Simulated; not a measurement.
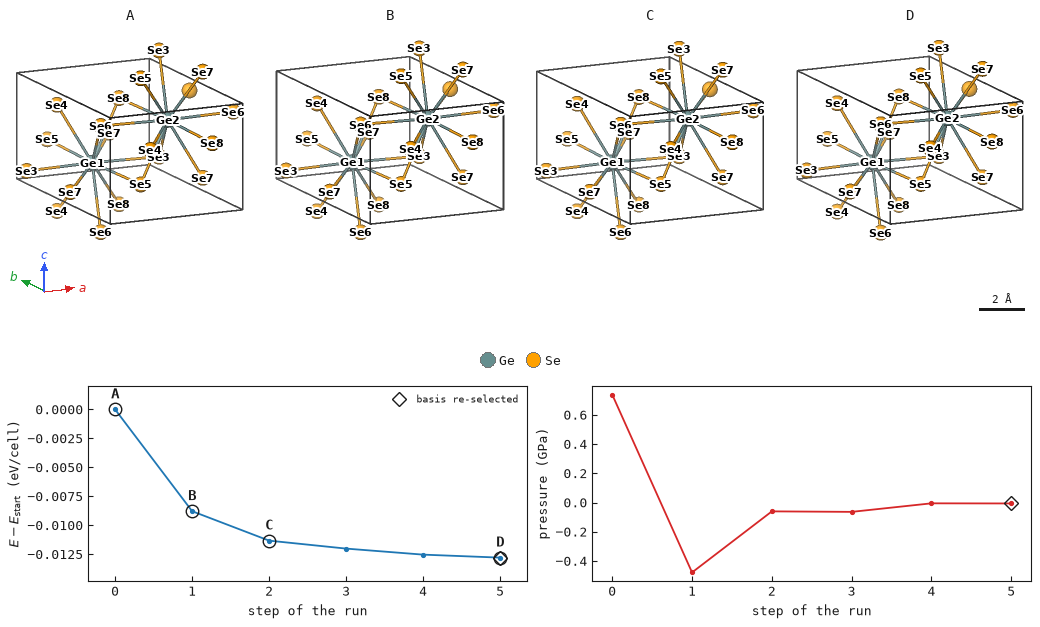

Frames of a relaxation of a crystal of GeSe3 (built on the Ni3Sn (D0_19)_194 type), marked on the history of the run. Style: ball-and-stick. Shown: the cell of the calculation, from a free direction.

Case: Ni3Sn (D0_19) type (P6_3/mmc, No. 194).

Level of theory: DFT PBE, scalar-relativistic, plane waves, PAW.

Input
```yaml
crystal:
  lattice:
    - [6.0523683192, 0.0, 0.0]
    - [-3.0261841596, 5.2415047175, 0.0]
    - [0.0, 0.0, 5.3021781522]
  atoms:
    - { symbol: Ge, position: [0.3333333333, 0.6666666667, 0.25] }
    - { symbol: Ge, position: [0.6666666667, 0.3333333333, 0.75] }
    - { symbol: Se, position: [0.822719049, 0.6454380981, 0.25] }
    - { symbol: Se, position: [0.177280951, 0.822719049, 0.75] }
    - { symbol: Se, position: [0.3545619019, 0.177280951, 0.25] }
    - { symbol: Se, position: [0.177280951, 0.3545619019, 0.75] }
    - { symbol: Se, position: [0.822719049, 0.177280951, 0.25] }
    - { symbol: Se, position: [0.6454380981, 0.822719049, 0.75] }
basis:
  ecutwfc: 420
kpoints:
  mp_grid: { grid: [6, 6, 8] }
hamiltonian:
  xc: pbe
scf:
  occupations: { method: gaussian, width: 0.1 }
output:
  forces: true
  stress: true
  eigenvalues: true
relax:
  adjacent_minimum: "off"
  f_tol: 0.01
  max_steps: 80
  cell: { stress_tol: 0.05 }
```

Launched with:
```bash
dft run input.yaml --threads 1 --pin off --max-ram 2560MiB --backend cpu --events-out ev --progress --plain --runs-dir out
```

Describe the path.

Answer. The energy falls by 12.8 meV per cell of the calculation in 4 accepted moves (5 points after the start). Largest force component: 0.057 eV/Å at the start, 0.00054 eV/Å at the end. Pressure: 0.74 GPa at the start and −0.01 GPa at the end. The SCF was repeated once at an unchanged geometry on a basis and grid sized afresh for the cell, which shifted the energy by 0.3 meV per cell of the calculation at most. No atom moves by more than 0.005 Å relative to the cell. The volume changes by +1.7 %, with a = b 6.052 → 6.040 Å (−0.2 %), c 5.302 → 5.415 Å (+2.1 %). Some distances before and after: Ge1–Se4 3.115 → 3.160 Å, Ge1–Se3 3.028 → 3.022 Å. The space group stays P6_3/mmc (No. 194). Cost: 3 min on 1 thread of Intel(R) Xeon(R) Platinum 8259CL CPU @ 2.50GHz (Skylake/Cascade Lake) (shared host), peak memory 0.72 GiB. Energy changes below include the shifts from bases selected anew. From step 0 to 1: volume +2.5 %, energy −8.8 meV per cell of the calculation. From step 1 to 2: volume −0.7 %, energy −2.5 meV per cell of the calculation. From step 2 to 5: energy −1.5 meV per cell of the calculation.

```json
{"step": "0", "E − E(0), meV/atom": "0.00", "largest force component, eV/Å": "0.0566", "pressure, GPa": "0.74", "volume, Å³/atom": "21.025", "note": ""}
{"step": "1", "E − E(0), meV/atom": "-1.10", "largest force component, eV/Å": "0.0058", "pressure, GPa": "-0.48", "volume, Å³/atom": "21.548", "note": ""}
{"step": "2", "E − E(0), meV/atom": "-1.42", "largest force component, eV/Å": "0.0059", "pressure, GPa": "-0.06", "volume, Å³/atom": "21.393", "note": ""}
{"step": "3", "E − E(0), meV/atom": "-1.50", "largest force component, eV/Å": "0.0010", "pressure, GPa": "-0.06", "volume, Å³/atom": "21.394", "note": ""}
{"step": "4", "E − E(0), meV/atom": "-1.57", "largest force component, eV/Å": "0.0005", "pressure, GPa": "-0.01", "volume, Å³/atom": "21.382", "note": ""}
{"step": "5", "E − E(0), meV/atom": "-1.60", "largest force component, eV/Å": "0.0005", "pressure, GPa": "-0.01", "volume, Å³/atom": "21.382", "note": "same geometry, new basis"}
```
